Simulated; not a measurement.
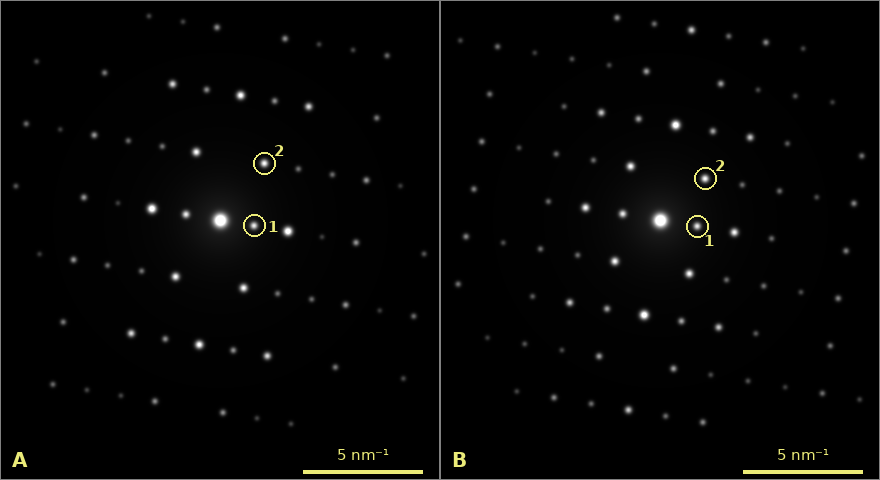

Kinematic electron diffraction patterns (200 kV, B = 0.5 Å², same scale) along [1-10] of the run's own cell, for the start and the end of one relaxation of Rb2Sn with the program, DFT PBE, scalar-relativistic, plane waves, PAW. k mesh 6×4×8. The start is a generated model structure, and the relaxation ends in the nearest stationary point of its symmetry, not necessarily the ground state. Spot 1 is -1 -1 0 and spot 2 is -1 -1 -1 in both.

Start structure:

```
CELL_PARAMETERS angstrom
8.54985 0.00000 0.00000
0.00000 9.22166 0.00000
0.00000 0.00000 4.91352
ATOMIC_POSITIONS crystal
Rb 0.85308 0.26997 0.50000
Rb 0.64692 0.76997 0.00000
Rb 0.14692 0.73003 0.50000
Rb 0.35308 0.23003 0.00000
Sn 0.50000 0.50000 0.50000
Sn 0.00000 0.00000 0.00000
```

**Which pattern belongs to the start structure, and which to the relaxed one?**

B is the start: its cell gives d(1) = 6.270 Å, d(2) = 3.867 Å and an angle of 51.9°. A is the relaxed structure, with d(1) = 6.859 Å (+9.4 %), d(2) = 3.286 Å (-15.0 %) and 61.4°.

**Name reflections whose intensity changes strongly on relaxation.**

5 5 0 fades out of sight; 4 4 0 comes into sight; 2 2 0 goes from 44 to 100 % of the strongest spot; 0 0 2 goes from 100 to 58 % of the strongest spot.

**What did the relaxation do to the structure and the energy?**

The volume changed by -9.1 % to 58.72 Å³ an atom; with the mean shift removed, the atoms moved by up to 0.42 Å relative to the cell; the space group stayed Pnnm (No. 58); the free energy fell by 62 meV an atom. Relaxed cell: a = 9.755 Å, b = 9.647 Å, c = 3.744 Å, α = 90.00°, β = 90.00°, γ = 90.00°.

Run time: the PBE cell relaxation behind this (6 atoms in its input) needed 17 min of wall time on one thread of Intel Xeon Platinum 8259CL (Skylake/Cascade Lake), with a peak memory of 1 GiB. The command was `dft run input.yaml --threads 1 --pin off --max-ram 2560MiB --backend cpu --events-out ev --progress --plain --runs-dir out`. The host was shared, and the program was a development build.
